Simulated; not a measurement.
# States across linear enediyne, direct metal-carbon ends, between Au electrodes

The density of states of linear enediyne, direct metal-carbon ends, between Au electrodes, layer by layer along the current (PBE). Dotted lines bound the molecule, the dashed one is the Fermi level; the scale's end colour stands for higher values too. Spin–orbit coupling is left out.

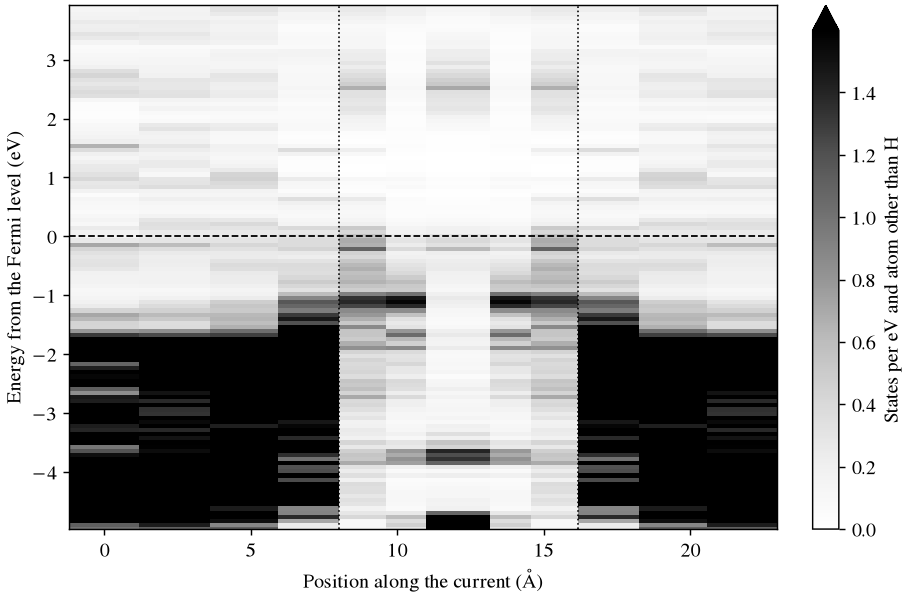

Within 0.15 eV of the Fermi level the electrodes' full layers have about 0.31 states per eV and atom. In the molecule's layers it is 0.22 to 0.57, counted for each atom other than hydrogen. How many electrons get through, the map alone doesn't tell. Semilocal functionals put a molecule's levels too close to the Fermi level, which as a rule makes such junctions conduct too well.

Unless a measurement is named, the values are calculated.

Cost of the run (SCF, transmission and DOS, PBE, H2Au47C6, 55 atoms, k-mesh 4×4×1, cutoff 420 eV): 2.1 h of wall time on 4 threads of Arm Neoverse V2, shared host.
